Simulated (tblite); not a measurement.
AlHCl$_{3}$ (charge −1): geometry relaxation

The run: geometry relaxation of AlHCl$_{3}$, charge −1. Method and program: GFN2-xTB geometry optimisation, gas phase (tblite 0.8.0).

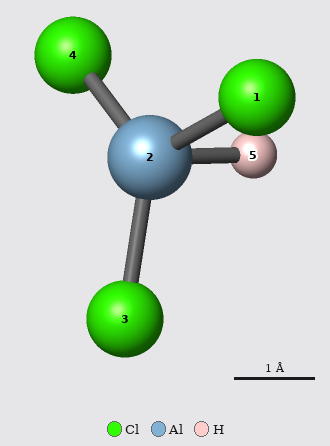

Figure 1. The input geometry (ball-and-stick view, seen at a tilt; atoms are numbered from 1 in the order of the input). Sticks mark near contacts. Bond lengths as drawn: Al–Cl 2.06 to 2.11 Å and Al–H 1.64 Å.

**Input**
```
{"job": {"kind": "relax", "xc": "GFN2-xTB", "basis": "xTB"}, "charge": -1, "multiplicity": 1}
Cl     2.081400    -0.346600     0.040600
Al    -0.002300     0.006700    -0.035200
Cl    -0.704600     1.941700    -0.006100
Cl    -1.335400    -1.581900    -0.089700
H      0.070200    -0.172900     1.595700
```

The first line tells a small driver script what to run in tblite; the rest is the geometry in Å.

Hardware: 1 CPU thread, shared host.

Launched with:
```bash
OMP_NUM_THREADS=1 python <driver script> task.json out
```

**The program's output**
```
step      E/eV     max force
  0    -426.80121    2.312
  1    -426.91175    1.997
  2    -427.27360    1.821
  3    -427.34248    1.563
  4    -427.55963    0.679
  5    -427.58731    0.613
  6    -427.62067    0.481
  7    -427.63850    0.396
  8    -427.65208    0.169
  9    -427.65408    0.069
 10    -427.65432    0.051
 11    -427.65465    0.048
 12    -427.65510    0.042
 13    -427.65562    0.033
 14    -427.65586    0.025
 15    -427.65592    0.019
 16    -427.65594    0.018
 17    -427.65598    0.017
 18    -427.65602    0.022
 19    -427.65608    0.033
 20    -427.65613    0.033
 21    -427.65617    0.018
 22    -427.65618    0.005
```

**Trajectory as extended XYZ (Å, eV, eV/Å), 23 frames, from step=0 to step=22**
```
5
Properties=species:S:1:pos:R:3:forces:R:3 step=0 energy=-426.80121
Cl    2.0814   -0.3466    0.0406    0.1450   0.0440  -0.9910
Al   -0.0023    0.0067   -0.0352    0.5760  -0.5020   2.1820
Cl   -0.7046    1.9417   -0.0061   -0.1570   0.4710  -0.6320
Cl   -1.3354   -1.5819   -0.0897   -0.3030  -0.2940  -0.8960
H     0.0702   -0.1729    1.5957   -0.2610   0.2800   0.3380
5
Properties=species:S:1:pos:R:3:forces:R:3 step=1 energy=-426.91175
Cl    2.0834   -0.3460    0.0264    0.1810   0.0310  -0.9320
Al    0.0060   -0.0004   -0.0040    0.3520  -0.3260   1.9390
Cl   -0.7069    1.9484   -0.0151   -0.0790   0.2580  -0.6030
Cl   -1.3397   -1.5861   -0.1025   -0.2210  -0.2060  -0.8430
H     0.0665   -0.1689    1.6005   -0.2330   0.2440   0.4380
5
Properties=species:S:1:pos:R:3:forces:R:3 step=2 energy=-427.27360
Cl    2.1010   -0.3428   -0.0661    0.0400   0.0130  -0.5610
Al    0.0427   -0.0342    0.1897   -0.4700   0.2470  -0.5250
Cl   -0.7154    1.9758   -0.0749    0.2380  -0.5730  -0.3050
Cl   -1.3623   -1.6072   -0.1862    0.2880   0.3120  -0.4270
H     0.0433   -0.1445    1.6428   -0.0970   0.0010   1.8180
5
Properties=species:S:1:pos:R:3:forces:R:3 step=3 energy=-427.34248
Cl    2.1039   -0.3421   -0.0881   -0.0920   0.0250  -0.4740
Al    0.0426   -0.0366    0.2112   -0.4200   0.2260  -0.4830
Cl   -0.7137    1.9727   -0.0882    0.2510  -0.6080  -0.2530
Cl   -1.3618   -1.6062   -0.2049    0.3370   0.3570  -0.3510
H     0.0383   -0.1407    1.6753   -0.0760   0.0000   1.5610
5
Properties=species:S:1:pos:R:3:forces:R:3 step=4 energy=-427.55963
Cl    2.1065   -0.3368   -0.2043   -0.6250   0.0660  -0.0380
Al    0.0354   -0.0450    0.3077   -0.1120   0.0950  -0.0510
Cl   -0.6979    1.9402   -0.1573    0.2530  -0.6300  -0.0130
Cl   -1.3476   -1.5892   -0.3020    0.4740   0.4670   0.0000
H     0.0129   -0.1221    1.8612    0.0100   0.0020   0.1010
5
Properties=species:S:1:pos:R:3:forces:R:3 step=5 energy=-427.58731
Cl    2.0961   -0.3349   -0.2221   -0.6100   0.0600   0.0040
Al    0.0304   -0.0435    0.3145   -0.0120   0.0350   0.1710
Cl   -0.6904    1.9227   -0.1675    0.1990  -0.4910  -0.0100
Cl   -1.3362   -1.5775   -0.3161    0.4060   0.3890   0.0140
H     0.0094   -0.1198    1.8965    0.0160   0.0080  -0.1790
5
Properties=species:S:1:pos:R:3:forces:R:3 step=6 energy=-427.62067
Cl    2.0689   -0.3310   -0.2487   -0.4770   0.0340   0.0480
Al    0.0244   -0.0415    0.3323    0.1260  -0.0610   0.3790
Cl   -0.6762    1.8891   -0.1832    0.0840  -0.1830  -0.0230
Cl   -1.3122   -1.5535   -0.3372    0.2440   0.2010   0.0130
H     0.0045   -0.1160    1.9421    0.0220   0.0090  -0.4170
5
Properties=species:S:1:pos:R:3:forces:R:3 step=7 energy=-427.63850
Cl    2.0449   -0.3282   -0.2629   -0.3080   0.0060   0.0560
Al    0.0244   -0.0422    0.3525    0.1370  -0.0800   0.3620
Cl   -0.6671    1.8680   -0.1928    0.0140   0.0060  -0.0290
Cl   -1.2949   -1.5371   -0.3491    0.1300   0.0670   0.0060
H     0.0020   -0.1135    1.9576    0.0270   0.0010  -0.3950
5
Properties=species:S:1:pos:R:3:forces:R:3 step=8 energy=-427.65208
Cl    2.0199   -0.3261   -0.2702   -0.0840  -0.0290   0.0320
Al    0.0285   -0.0449    0.3777    0.0320  -0.0230   0.1500
Cl   -0.6605    1.8535   -0.1994   -0.0200   0.0990  -0.0180
Cl   -1.2797   -1.5240   -0.3563    0.0430  -0.0340   0.0010
H     0.0012   -0.1116    1.9536    0.0280  -0.0130  -0.1660
5
Properties=species:S:1:pos:R:3:forces:R:3 step=9 energy=-427.65408
Cl    2.0151   -0.3265   -0.2664   -0.0160  -0.0360   0.0090
Al    0.0305   -0.0457    0.3824   -0.0350   0.0220   0.0080
Cl   -0.6609    1.8553   -0.1982   -0.0100   0.0680  -0.0090
Cl   -1.2779   -1.5240   -0.3539    0.0370  -0.0370  -0.0030
H     0.0024   -0.1121    1.9415    0.0240  -0.0170  -0.0040
5
Properties=species:S:1:pos:R:3:forces:R:3 step=10 energy=-427.65432
Cl    2.0160   -0.3273   -0.2639   -0.0190  -0.0340   0.0020
Al    0.0302   -0.0452    0.3804   -0.0370   0.0290  -0.0020
Cl   -0.6618    1.8580   -0.1970   -0.0040   0.0500  -0.0090
Cl   -1.2784   -1.5257   -0.3520    0.0390  -0.0300  -0.0070
H     0.0033   -0.1127    1.9378    0.0220  -0.0150   0.0150
5
Properties=species:S:1:pos:R:3:forces:R:3 step=11 energy=-427.65465
Cl    2.0164   -0.3291   -0.2613   -0.0280  -0.0280  -0.0030
Al    0.0287   -0.0440    0.3782   -0.0310   0.0350  -0.0100
Cl   -0.6628    1.8623   -0.1959    0.0030   0.0240  -0.0060
Cl   -1.2778   -1.5284   -0.3502    0.0400  -0.0200  -0.0110
H     0.0048   -0.1138    1.9345    0.0160  -0.0110   0.0300
5
Properties=species:S:1:pos:R:3:forces:R:3 step=12 energy=-427.65510
Cl    2.0147   -0.3321   -0.2593   -0.0330  -0.0200  -0.0080
Al    0.0260   -0.0415    0.3770   -0.0150   0.0360  -0.0150
Cl   -0.6636    1.8675   -0.1956    0.0090  -0.0010  -0.0010
Cl   -1.2749   -1.5315   -0.3494    0.0330  -0.0120  -0.0140
H     0.0070   -0.1154    1.9326    0.0070  -0.0020   0.0370
5
Properties=species:S:1:pos:R:3:forces:R:3 step=13 energy=-427.65562
Cl    2.0099   -0.3364   -0.2592   -0.0290  -0.0100  -0.0090
Al    0.0220   -0.0377    0.3781    0.0090   0.0270  -0.0160
Cl   -0.6636    1.8728   -0.1970    0.0090  -0.0190   0.0090
Cl   -1.2687   -1.5346   -0.3507    0.0170  -0.0070  -0.0130
H     0.0097   -0.1171    1.9340   -0.0060   0.0090   0.0300
5
Properties=species:S:1:pos:R:3:forces:R:3 step=14 energy=-427.65586
Cl    2.0054   -0.3387   -0.2611   -0.0160  -0.0060  -0.0070
Al    0.0199   -0.0353    0.3805    0.0190   0.0130  -0.0100
Cl   -0.6628    1.8740   -0.1987    0.0040  -0.0140   0.0140
Cl   -1.2638   -1.5354   -0.3532    0.0040  -0.0080  -0.0090
H     0.0107   -0.1176    1.9378   -0.0120   0.0150   0.0120
5
Properties=species:S:1:pos:R:3:forces:R:3 step=15 energy=-427.65592
Cl    2.0035   -0.3391   -0.2628   -0.0060  -0.0070  -0.0060
Al    0.0199   -0.0348    0.3821    0.0150   0.0030  -0.0050
Cl   -0.6622    1.8731   -0.1995    0.0000  -0.0030   0.0150
Cl   -1.2623   -1.5350   -0.3548    0.0020  -0.0090  -0.0050
H     0.0104   -0.1172    1.9403   -0.0110   0.0160   0.0000
5
Properties=species:S:1:pos:R:3:forces:R:3 step=16 energy=-427.65594
Cl    2.0030   -0.3392   -0.2635    0.0000  -0.0080  -0.0050
Al    0.0203   -0.0347    0.3825    0.0080  -0.0020  -0.0020
Cl   -0.6620    1.8724   -0.1995   -0.0020   0.0020   0.0140
Cl   -1.2620   -1.5349   -0.3554    0.0040  -0.0080  -0.0030
H     0.0100   -0.1166    1.9411   -0.0100   0.0150  -0.0040
5
Properties=species:S:1:pos:R:3:forces:R:3 step=17 energy=-427.65598
Cl    2.0026   -0.3395   -0.2642    0.0060  -0.0090  -0.0060
Al    0.0210   -0.0347    0.3827   -0.0030  -0.0080   0.0010
Cl   -0.6619    1.8720   -0.1989   -0.0030   0.0070   0.0120
Cl   -1.2617   -1.5351   -0.3559    0.0070  -0.0040   0.0000
H     0.0093   -0.1157    1.9417   -0.0080   0.0130  -0.0080
5
Properties=species:S:1:pos:R:3:forces:R:3 step=18 energy=-427.65602
Cl    2.0021   -0.3405   -0.2650    0.0130  -0.0090  -0.0060
Al    0.0218   -0.0345    0.3825   -0.0170  -0.0140   0.0030
Cl   -0.6620    1.8721   -0.1976   -0.0030   0.0090   0.0100
Cl   -1.2610   -1.5359   -0.3564    0.0120   0.0030   0.0040
H     0.0083   -0.1142    1.9418   -0.0050   0.0110  -0.0100
5
Properties=species:S:1:pos:R:3:forces:R:3 step=19 energy=-427.65608
Cl    2.0017   -0.3423   -0.2657    0.0180  -0.0070  -0.0070
Al    0.0223   -0.0341    0.3819   -0.0280  -0.0170   0.0050
Cl   -0.6622    1.8730   -0.1953   -0.0020   0.0070   0.0060
Cl   -1.2596   -1.5375   -0.3568    0.0160   0.0100   0.0060
H     0.0071   -0.1120    1.9413   -0.0030   0.0080  -0.0100
5
Properties=species:S:1:pos:R:3:forces:R:3 step=20 energy=-427.65613
Cl    2.0015   -0.3447   -0.2664    0.0150  -0.0040  -0.0060
Al    0.0223   -0.0339    0.3812   -0.0290  -0.0150   0.0040
Cl   -0.6626    1.8745   -0.1927    0.0000   0.0020   0.0020
Cl   -1.2577   -1.5392   -0.3570    0.0140   0.0130   0.0060
H     0.0059   -0.1097    1.9403   -0.0010   0.0040  -0.0060
5
Properties=species:S:1:pos:R:3:forces:R:3 step=21 energy=-427.65617
Cl    2.0014   -0.3463   -0.2670    0.0080  -0.0010  -0.0040
Al    0.0217   -0.0339    0.3808   -0.0170  -0.0070   0.0020
Cl   -0.6628    1.8755   -0.1909    0.0010  -0.0030   0.0000
Cl   -1.2561   -1.5402   -0.3571    0.0080   0.0090   0.0030
H     0.0051   -0.1081    1.9396    0.0000   0.0010  -0.0010
5
Properties=species:S:1:pos:R:3:forces:R:3 step=22 energy=-427.65618
Cl    2.0015   -0.3467   -0.2674    0.0020   0.0000  -0.0010
Al    0.0212   -0.0342    0.3809   -0.0050  -0.0010   0.0000
Cl   -0.6628    1.8756   -0.1906    0.0010  -0.0030   0.0000
Cl   -1.2554   -1.5401   -0.3572    0.0020   0.0030   0.0000
H     0.0048   -0.1076    1.9396    0.0000   0.0000   0.0010
```

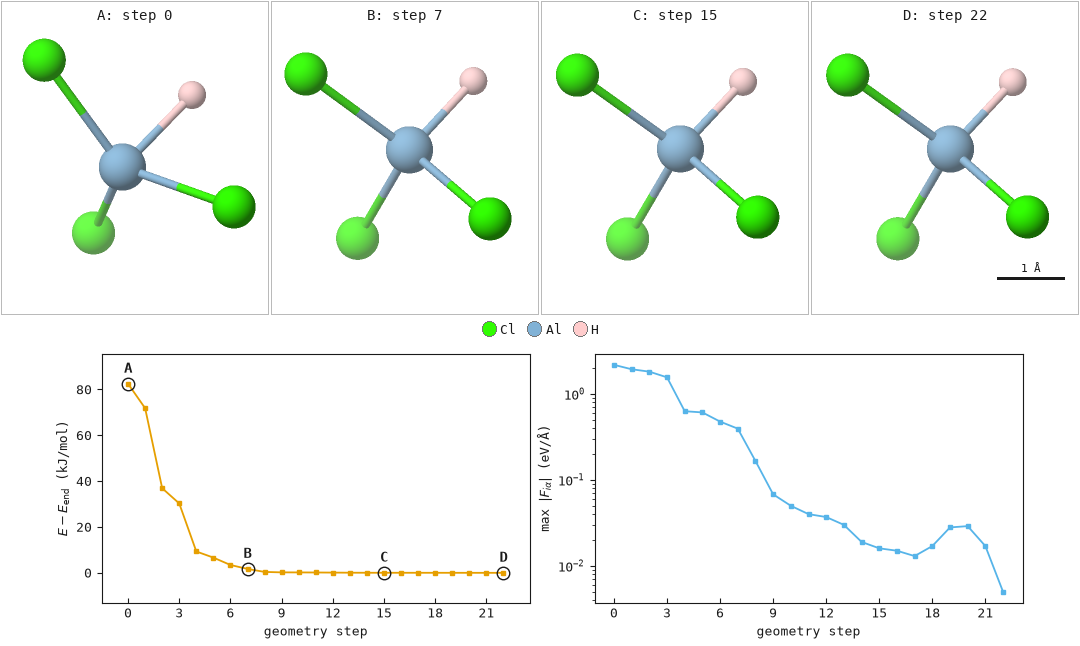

Figure 2. Frames of the relaxation (ball-and-stick view, seen at a tilt) above the curves, on which the letters mark them (steps are counted from 0).

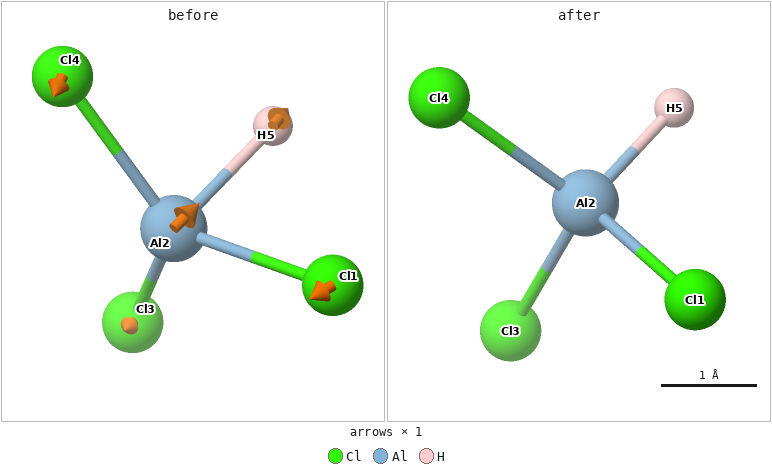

Figure 3. Before (left) and after (right) the relaxation, at one scale (ball-and-stick view, seen at a tilt). The orange arrows give the displacements, at true length. Over 22 geometry steps the energy falls by 82.5 kJ/mol. The largest force component goes from 2.2 to 0.005 eV/Å. The atom that moves furthest after the best rigid fit is Al2 (0.42 Å). By element the largest moves are Al 0.42 Å, H 0.36 Å, Cl 0.31 Å. Distances before and after: Al2–H5 1.642 → 1.561 Å, Al2–Cl3 2.059 → 2.108 Å, Al2–Cl4 2.075 → 2.108 Å, Cl1–Al2 2.115 → 2.107 Å. Among the angles that change: Cl1–Al2–H5 84.4° → 108.1°, Cl4–Al2–H5 88.3° → 108.0°, Cl3–Al2–H5 96.0° → 108.1°. (Atoms are counted from 1 in the order of the input.)

**Key numbers**

```csv
quantity,value
outcome,converged
total energy,−427.6562 eV
peak memory,0.34 GiB
```

Time and hardware: the GFN2-xTB geometry optimisation behind this (5 atoms in its input) took 0.16 s (wall time) on one thread of Arm Neoverse V2. The machine was shared, so the time is rough.
